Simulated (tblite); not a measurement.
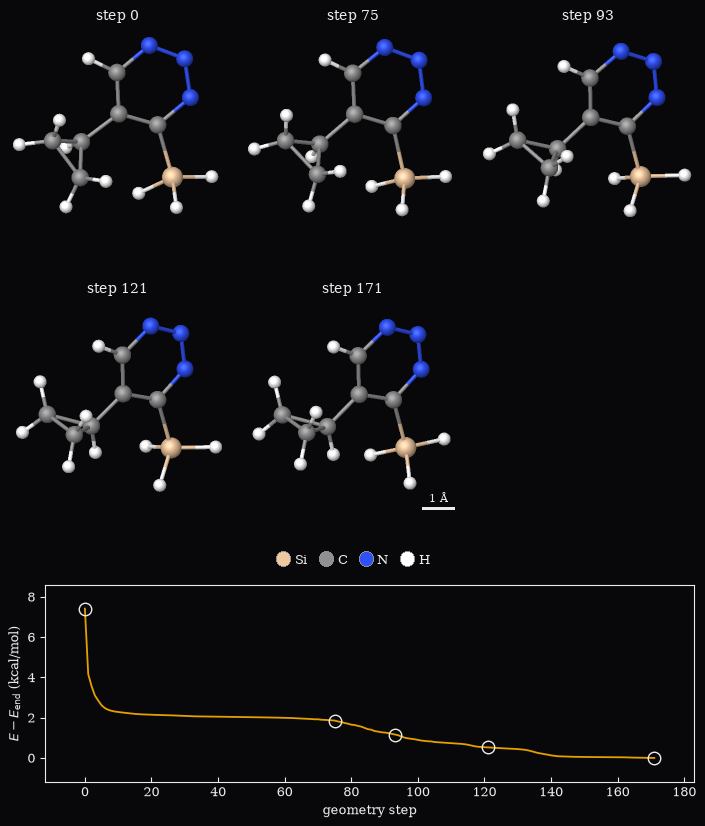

Frames of a relaxation of C6H9N3Si, marked on the history of the run. A ball-and-stick model, seen at a tilt.

Level of theory: GFN2-xTB geometry optimisation, gas phase (tblite 0.8.0). 

### Describe the path.

The energy falls by 7.41 kcal/mol in 171 geometry steps. The atom that moves furthest after the best rigid fit is an H atom (1.76 Å). By element the largest moves are H 1.76 Å, C 0.93 Å, Si 0.55 Å, N 0.48 Å. Some distances before and after: C–N 1.371 → 1.332 Å, C–C 1.504 → 1.465 Å, C–Si 1.862 → 1.897 Å, C–N 1.355 → 1.322 Å. Bond angles that change, for instance: C–Si–H 112.8° → 107.3°, H–Si–H 108.4° → 112.3°, C–C–C 125.8° → 122.1°. Groups turn about C–C by about 75°. Cost: 2.4 s on 1 thread of Arm Neoverse N1, with other jobs on the host. From step 0 to 75: an H atom moves most (0.46 Å), energy −5.56 kcal/mol. From step 75 to 93: an H atom moves most (0.65 Å), energy −0.70 kcal/mol. From step 93 to 121: H atoms move most (0.55 Å), energy −0.63 kcal/mol. From step 121 to 171: an H atom moves most (0.60 Å), energy −0.53 kcal/mol.

| step | E − E(0), kcal/mol |
| --- | --- |
| 0 | 0.00 |
| 1 | -3.25 |
| 2 | -3.84 |
| 3 | -4.31 |
| 4 | -4.56 |
| 5 | -4.80 |
| 6 | -4.94 |
| 7 | -5.02 |
| 8 | -5.07 |
| 9 | -5.11 |
| 10 | -5.13 |
| 18 | -5.26 |
| 27 | -5.30 |
| 35 | -5.35 |
| 44 | -5.37 |
| 52 | -5.39 |
| 61 | -5.43 |
| 69 | -5.49 |
| 78 | -5.68 |
| 86 | -6.01 |
| 95 | -6.35 |
| 103 | -6.59 |
| 112 | -6.70 |
| 120 | -6.88 |
| 129 | -6.96 |
| 137 | -7.19 |
| 146 | -7.35 |
| 154 | -7.37 |
| 163 | -7.39 |
| 171 | -7.41 |
